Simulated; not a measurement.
AsH3 and related structures: several calculations on one system

Part 1: Relaxation

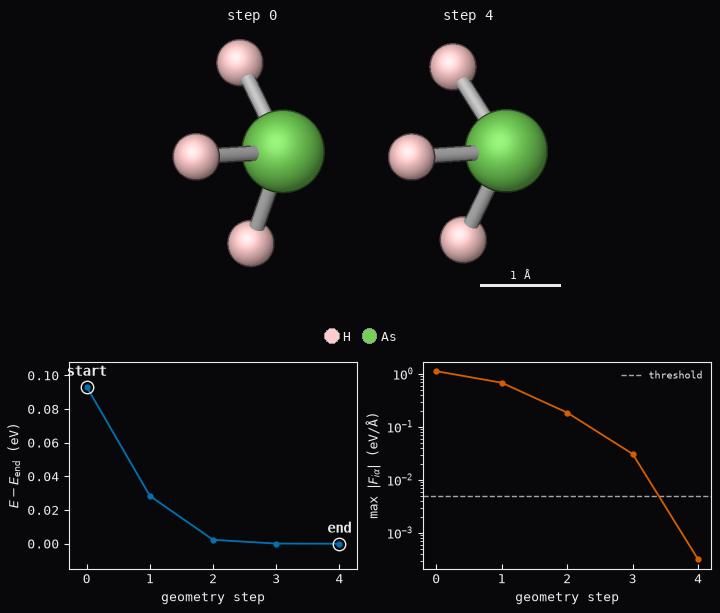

First and last geometry of a relaxation of AsH₃, with the history of the run. Style: ball-and-stick. Shown from a free direction.

Computed with RKS PBE0-D4/def2-TZVP. Set-up: force threshold 0.005 eV/Å; at most 200 steps.

Read the history and describe the run.

It converged. The largest move after the best rigid fit is that of the As atom, 0.097 Å. By element the largest moves are As 0.097 Å, H 0.075 Å. Near-neighbour distances that change, for instance: As–H 1.504 → 1.522 Å. Among the angles between lasting bonds that change: H–As–H 99.4° → 92.0°. The energy falls by 0.093 eV in 4 geometry steps. Largest force component: 1.1 eV/Å at the start, 0.00032 eV/Å at the end. The run took 1.8 s on 4 threads of Arm Neoverse V2, with other jobs on the host.

Part 2: Relaxation

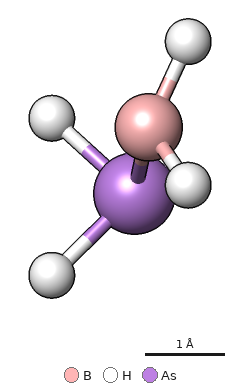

Starting structure of BAsH4. The picture is a ball-and-stick view, seen from a free direction.

It is one of the separated products of a reaction.

Method: RKS PBE0-D4/def2-TZVP.

Input file:
```yaml
crystal:
  periodic: [false, false, false]
  atoms:
    - {symbol: B, position_ang: [-0.714227, -0.339081, -0.624596]}
    - {symbol: H, position_ang: [-0.456918, -1.034484, -1.575019]}
    - {symbol: H, position_ang: [-1.804648, 0.170602, -0.689392]}
    - {symbol: As, position_ang: [-0.361742, -1.270749, 1.178695]}
    - {symbol: H, position_ang: [-0.311636, -0.009811, 2.041811]}
    - {symbol: H, position_ang: [1.162478, -1.327645, 1.073527]}
basis:
  gaussian: {orbitals: def2-TZVP}
hamiltonian: {xc: pbe0, dispersion: d4}
relax: {f_tol: 0.005, max_steps: 200}
```

Command:
```bash
dft run in.yaml --threads 4 --pin off --events-out ev --progress --plain --max-ram 9574MiB
```

> Predict the outcome.

B1 moves most after the best rigid fit: 0.23 Å. Largest moves by element: B 0.23 Å, H 0.10 Å, As 0.04 Å. Some distances before and after: B1–As4 2.060 → 1.979 Å, As4–H5 1.529 → 1.512 Å, B1–H2 1.205 → 1.193 Å. Among the angles between lasting bonds that change: H2–B1–H3 113.2° → 120.5°, H2–B1–As4 113.1° → 119.4°, H5–As4–H6 92.1° → 97.8°. After 6 geometry steps the energy has fallen by 10.3 kcal/mol. Largest force component: 2.3 eV/Å at the start, 0.0025 eV/Å at the end. The run took 4.9 s on 4 threads of Arm Neoverse V2, on a shared host.

Final geometry:

```xyz
6

B    -0.8482   -0.5193   -0.5835
H    -0.3656   -0.9842   -1.5705
H    -1.7522    0.2555   -0.6593
As   -0.3308   -1.2406    1.1852
H    -0.3579    0.0208    2.0180
H     1.1679   -1.3434    1.0153
```

After the run, drawn alike:

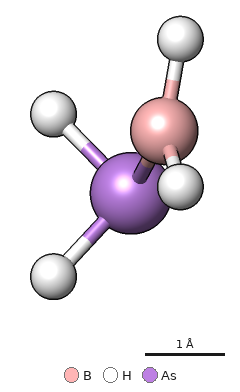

Part 3: Reaction

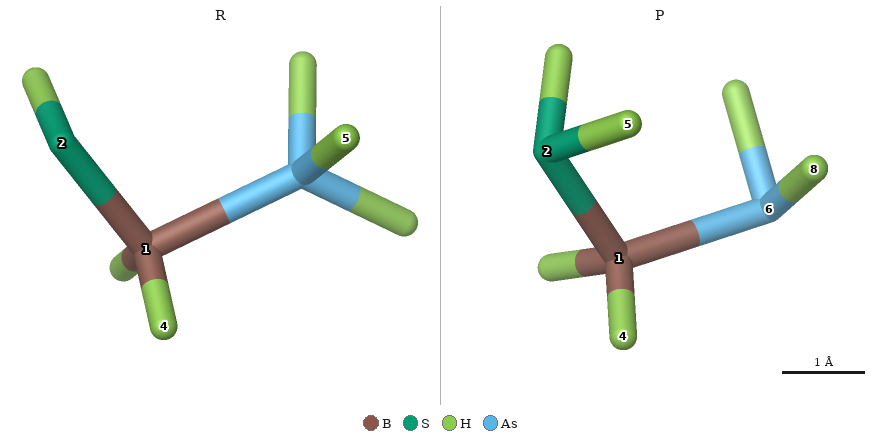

Reactant (R) and product (P) of one elementary step of BAsH6S. The picture is a stick view, seen at a tilt.

Stationary points at PBE0-D4/def2-TZVP, single-point energies with CCSD(T)/CBS (def2-TZVPP where no basis is named). The energies are electronic, without zero-point or thermal terms, and both ends are the minima reached downhill from the saddle, with any fragments still in contact. CCSD(T)/CBS stands for a frozen-core estimate: MP2 correlation extrapolated from def2-TZVPP and def2-QZVPP, CCSD(T) minus MP2 from the smaller set.

R:
```xyz
9

B    -0.5786   -0.0091   -0.9344
S     0.6202    1.3311   -1.4803
H    -0.4439   -1.0997   -1.4178
H    -1.7046    0.4073   -0.8683
H    -0.1189    0.9868    1.9169
As   -0.0718   -0.2776    1.1043
H     1.6784    0.5502   -1.7502
H    -0.7433   -1.2257    2.0799
H     1.3625   -0.6632    1.3497
```

P:
```xyz
9

B    -0.6986   -0.3744   -0.6220
S     0.4160    1.2066   -0.9793
H    -0.4123   -1.0780   -1.5580
H    -1.8052    0.0968   -0.7021
H     0.3033    1.8971    0.1718
As   -0.3257   -1.2605    1.2001
H     1.6457    0.7631   -0.6545
H    -0.3233    0.0171    2.0399
H     1.2002   -1.2677    1.1041
```

Q: What is the transition state like, and how high is the barrier?

A: From R over the saddle to P, a bond forms: S2–H5 (3.49 → 1.56 → 1.35 Å). A bond breaks: H5–As6 (1.50 → 2.03 → 3.38 Å). The saddle has one imaginary mode, 487i cm⁻¹. With CCSD(T)/CBS the barrier is 1.12 eV from R and 0.77 eV from P, and P lies 0.36 eV above R.

Saddle geometry:

```xyz
9

B    -0.6297   -0.1736   -0.6724
S     0.4357    1.5584   -0.9496
H    -0.2504   -0.9655   -1.4795
H    -1.7569    0.2226   -0.6698
H     0.2420    0.5511    0.2258
As   -0.3576   -1.1114    1.2326
H     1.6228    0.9858   -1.2090
H    -0.4692    0.0715    2.1870
H     1.1631   -1.1390    1.3347
```

The saddle point in the same view, with dashed sticks for the bonds that form or break:

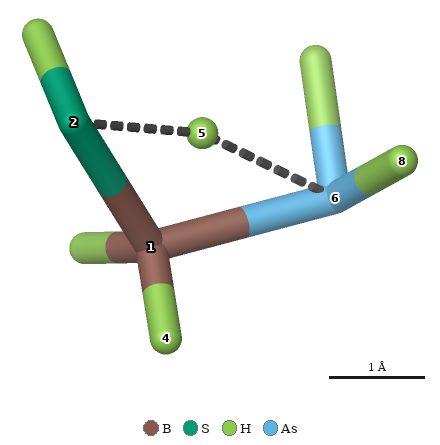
